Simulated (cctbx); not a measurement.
# Bonding in the diffraction of AgPt₃

AgPt₃ (space group Pm3̄m, No. 221); a = 4.003 Å. Static structure factors of the conventional cell, from a density by PBE in GPAW (a 450 eV cutoff and 6 × 6 × 6 k-points), are set against those of free spherical atoms at the same places. The geometry is the one relaxed with PBE. The right panel gives the relative changes of the structure factors for X-rays and for electrons, without the weakest reflections.

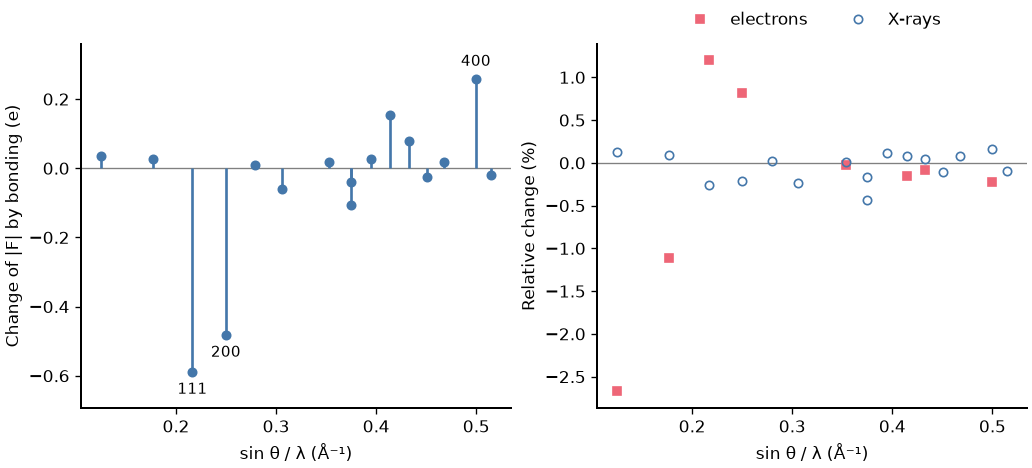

Among the reflections shown the largest change is on 111: |F| goes from 231.88 to 231.29 e, a change of −0.3 %. Electrons feel the nuclei and the electrons together, and at low angles the two nearly cancel, so the same change of density weighs more: for electrons the structure factor of 100 changes by −2.7 %, for X-rays by 0.1 %.

| reflection | d (Å) | free atoms (e) | crystal (e) | change (e) |
| --- | --- | --- | --- | --- |
| 100 | 4.003 | 29.66 | 29.70 | 0.036 |
| 110 | 2.830 | 28.64 | 28.66 | 0.026 |
| 111 | 2.311 | 231.88 | 231.29 | −0.590 |
| 200 | 2.001 | 222.01 | 221.53 | −0.483 |
| 210 | 1.790 | 26.56 | 26.57 | 0.008 |
| 211 | 1.634 | 26.03 | 25.97 | −0.060 |
| 220 | 1.415 | 194.30 | 194.31 | 0.017 |
| 221 | 1.334 | 24.66 | 24.62 | −0.041 |

The run says nothing on whether this crystal structure is the stable one.

Unless a measurement is named, the values are calculated.

Measured cost of this study's runs, whether or not they are used above (AgPt3), on shared hosts:

| program | run | level | atoms | k-mesh | cutoff | hardware | wall time |
| --- | --- | --- | --- | --- | --- | --- | --- |
| GPAW | SCF and density | PBE | 4 | 6×6×6 | 450 eV | 4 MPI ranks of Arm Neoverse N1 | 17 s |
| cctbx | structure factors | – | – | – | – | 1 thread of Arm Neoverse N1 | 0.44 s |

Each time is that of one step. Some steps read the files of earlier runs, which need not all be listed here.
